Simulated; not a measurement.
# The band structure of MoSO

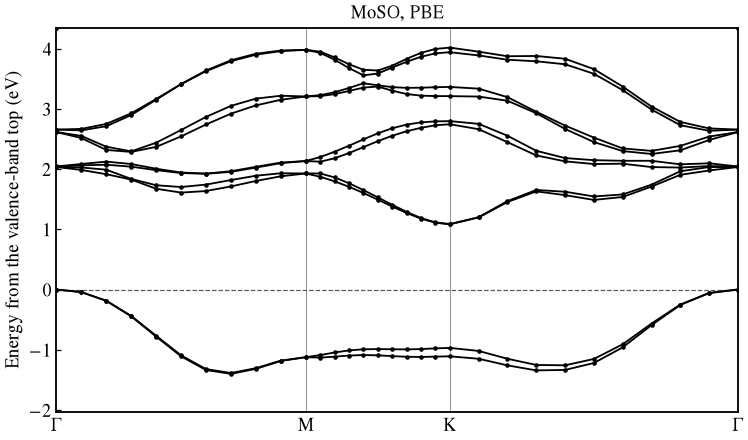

A single layer of MoSO with a hexagonal cell, 2.8 Å from its lowest to its highest nuclei; a = 3.000 Å in the plane. The plot shows bands taken from a PBE calculation with spin–orbit coupling by the program (a plane-wave cutoff of 420 eV and 12 × 12 × 1 k-points). Dots are the computed points. Zero is the top of the valence band.

On the lines shown, the highest filled state is at Γ, the lowest empty one at K. That makes an indirect gap of 1.08 eV. Vertical transitions start at 2.03 eV, between Γ and M (about 10 % of the way from Γ). Gaps from PBE tend to fall short of measured ones, often by a third or more.

```
point  highest filled (eV)  lowest empty (eV)  difference (eV)
    Γ                 0.00               2.03             2.03
    M                −1.12               1.93             3.05
    K                −0.97               1.08             2.05
```

The run (SCF and bands, PBE, spin-orbit, MoSO, 3 atoms, k-mesh 12×12×1, cutoff 420 eV) took 27 s on 4 threads of Arm Neoverse V1, shared host.
